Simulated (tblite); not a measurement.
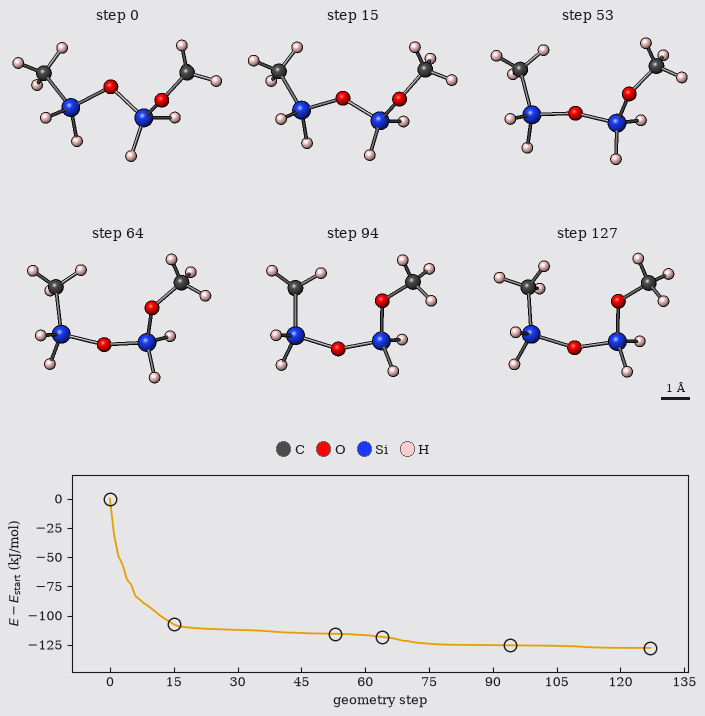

Frames of a relaxation of C$_{2}$H$_{10}$O$_{2}$Si$_{2}$, marked on the history of the run. The picture is a ball-and-stick view, seen at a tilt.

Computed with GFN2-xTB geometry optimisation, gas phase in tblite 0.8.0. 

> What happens along the run?

The energy falls by 127.7 kJ/mol in 127 geometry steps. The largest move after the best rigid fit is that of an O atom, 1.58 Å. Largest moves by element: O 1.58 Å, H 1.30 Å, C 0.61 Å, Si 0.48 Å. Among the contacts that change: O–Si 1.744 → 1.620 Å, O–Si 1.701 → 1.608 Å, C–H 1.122 → 1.093 Å, C–Si 1.870 → 1.896 Å. Bond angles that change, for instance: Si–O–Si 113.4° → 152.5°, C–O–Si 104.9° → 128.5°, O–Si–H 113.9° → 102.3°. Among other motions, groups turn about O–Si by about 145°, O–Si by about 135°, O–Si by about 95°. From step 0 to 15: an H atom moves most (0.52 Å), energy −107.5 kJ/mol. From step 15 to 53: O and H atoms move most (0.55 Å), energy −8.11 kJ/mol. From step 53 to 64: an O atom moves most (0.48 Å), energy −2.69 kJ/mol. From step 64 to 94: an O atom moves most (0.53 Å), energy −7.20 kJ/mol. From step 94 to 127: an H atom moves most (0.59 Å), energy −2.24 kJ/mol.

Time and hardware: the GFN2-xTB geometry optimisation behind this (16 atoms in its input) took 1.2 s (wall time) on one thread of Intel Xeon Platinum 8488C, with a peak memory of 0.18 GiB. The host was shared with other jobs.
